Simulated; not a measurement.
# C$_{2}$H$_{5}$F$_{3}$OSn (SMILES FC(F)(F)C[O][SnH3]): what the fields show

Input

```
crystal:
  periodic: [false, false, false]
  atoms:
    - {symbol: F, position_ang: [-1.935351, -1.185120, 1.945503]}
    - {symbol: C, position_ang: [-1.484880, -1.112360, 0.682331]}
    - {symbol: F, position_ang: [-2.509923, -0.748255, -0.090748]}
    - {symbol: F, position_ang: [-1.118187, -2.341592, 0.313863]}
    - {symbol: C, position_ang: [-0.335743, -0.127824, 0.607777]}
    - {symbol: O, position_ang: [0.120569, -0.058861, -0.698555]}
    - {symbol: Sn, position_ang: [1.649699, 1.096759, -1.177364]}
    - {symbol: H, position_ang: [-0.724745, 0.829496, 0.985385]}
    - {symbol: H, position_ang: [0.423567, -0.486870, 1.318449]}
    - {symbol: H, position_ang: [1.196964, 2.691757, -0.773507]}
    - {symbol: H, position_ang: [1.824879, 0.826078, -2.840763]}
    - {symbol: H, position_ang: [2.970251, 0.561492, -0.238374]}
basis:
  gaussian: {orbitals: def2-TZVPP}
hamiltonian: {xc: pbe0, dispersion: d4}
output: {orbitals: {seedname: orbitals}}
```

Run with:

```sh
dft run in.yaml --threads 4 --pin off --events-out ev --progress --plain --max-ram 11315MiB
```

Geometry: PBE0-D4/def2-TZVP; core potentials replace the inner electrons of Sn.

Level of theory: RKS PBE0-D4/def2-TZVPP.

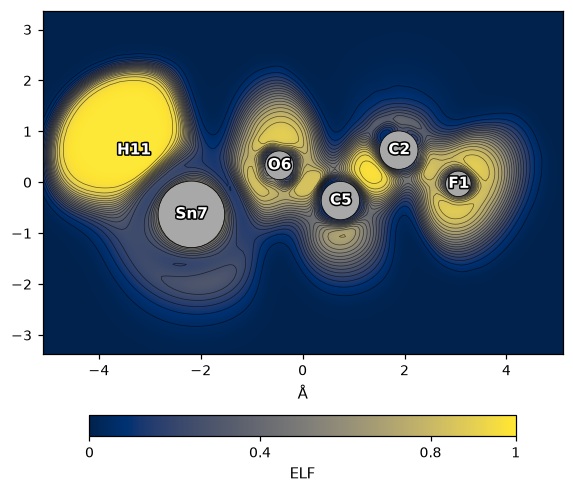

Figure 1. Electron localisation function on the plane of atoms O6, Sn7 and H11. Grey discs cover the atomic cores.

### Read the bonding off the picture.

The plane passes through F, C, O, Sn and H nuclei. C–F (1.34 Å): the ELF peaks at about 0.85 between the atoms (a polar covalent bond). C–O (1.39 Å): the ELF peaks at about 0.85 between the atoms, as expected for a polar covalent bond. C–C (1.52 Å): the ELF peaks at about 1 between the atoms: localised, covalent bonding. Sn–O (1.98 Å): the ELF peaks at about 0.85 in the valence shell of O, 0.6 Å from its nucleus, and drops to about 0.15 between the two atoms. Sn–H (1.69 Å): the ELF climbs to about 1 towards the hydrogen. The ELF also peaks beside F1 and O6, away from the bonds: lone-pair regions.

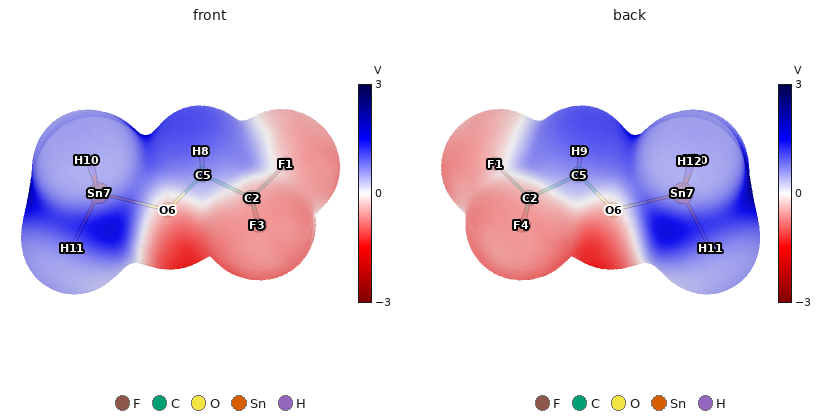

Figure 2. The molecular electrostatic potential painted on the density surface at 0.002 e/bohr³, seen from the front and from behind; the colour scale runs from red (negative) to blue (positive).

### Which sites attract a positive test charge, and which a negative one?

A positive charge is drawn to the negative regions and a negative charge to the positive ones. The most negative region (about −1.3 V) lies over O6, the most positive (about +2.4 V) over Sn7. O6 is a likely acceptor of a hydrogen bond.

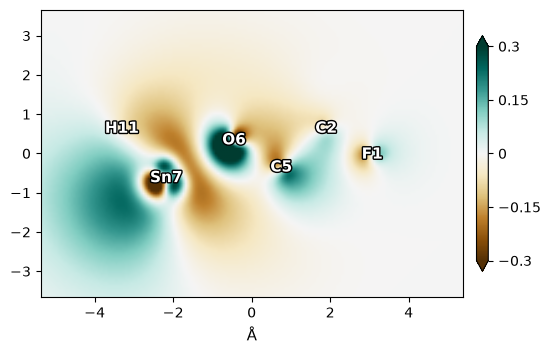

Figure 3. The LUMO on the plane of atoms C2, C5 and O6 (values in Å⁻³ᐟ²; the overall sign is arbitrary).

### Where does this orbital lie, and at what energy?

It lies mainly on Sn7 (about 65 %) and O6 (about 10 %). Its energy is −0.82 eV.

Timing: a run of the PBE0-D4/def2-TZVPP single point behind this (12 atoms in its input) took 6.5 s (wall time) on 4 threads of Arm Neoverse V1. The host was shared, and the program was a development build.
